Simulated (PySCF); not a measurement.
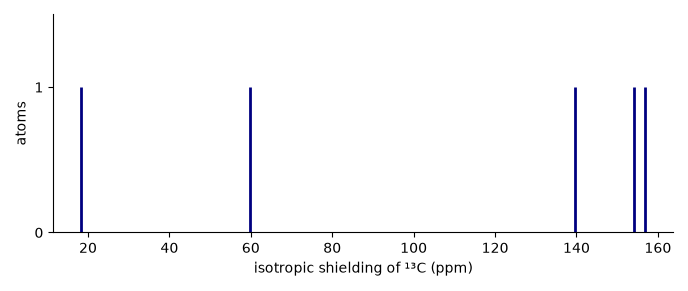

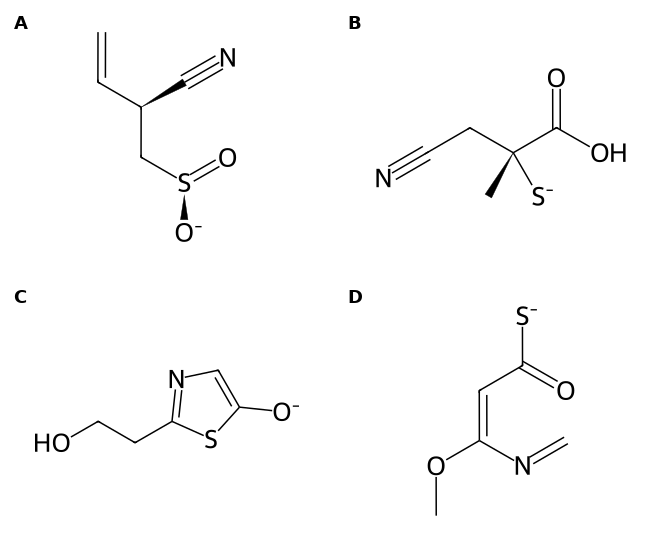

The sticks are computed shieldings of one of the molecules, for one fixed geometry (GFN2-xTB) with near-equal lines merged to their mean. Low shielding means a high chemical shift. Method: GIAO PBE0/pcSseg-1 NMR shielding, non-relativistic, gas phase (PySCF 2.14.0).

### Which molecule gives this pattern?

B, `C[C@@]([S-])(CC#N)C(=O)O`. Its 5 C atoms give lines at 18.4, 59.8, 139.8, 154.0, 156.8 ppm.

Timing: 4 timed runs behind this (PBE0/pcSseg-1 NMR shielding; inputs of 15 atoms) needed 34 to 39 s of wall time each, on one thread of Arm Neoverse V1. The hosts were shared with other jobs, which can slow a run.
